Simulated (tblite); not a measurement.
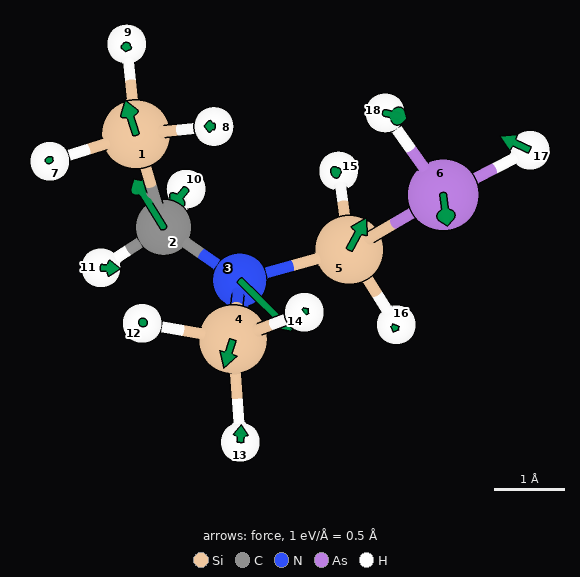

Starting geometry of CH$_{12}$AsNSi$_{3}$ with the computed forces as green arrows. A ball-and-stick model, seen from a free direction.

Computed with GFN2-xTB geometry optimisation, gas phase (tblite). 

Question: What follows when this structure is relaxed?

Answer: It isn't relaxed: the largest force vector, on C2, is 2.45 eV/Å. The final displacements have little in common with the starting forces (cosine between the two patterns 0.08). H9 moves most after the best rigid fit: 2.04 Å. Largest moves by element: H 2.04 Å, As 1.22 Å, Si 0.83 Å, N 0.46 Å, C 0.19 Å. Among the contacts that change: Si1–Si4 3.342 → 3.731 Å, As6–H18 1.583 → 1.501 Å, C2–N3 1.402 → 1.455 Å, As6–H17 1.551 → 1.506 Å. Among the angles between lasting bonds that change: H17–As6–H18 106.8° → 89.0°, Si5–As6–H17 107.0° → 90.3°, Si5–As6–H18 104.5° → 92.8°. Among other motions, groups turn about N3–Si4 by about 70°, N3–Si5 by about 65°, Si1–C2 by about 40°. After 268 geometry steps the energy has fallen by 97.4 kJ/mol.

Timing: the GFN2-xTB geometry optimisation behind this (18 atoms in its input) took 2.1 s on one thread of Arm Neoverse V2, with a peak memory of 0.18 GiB. The host was shared, so the time is rough.
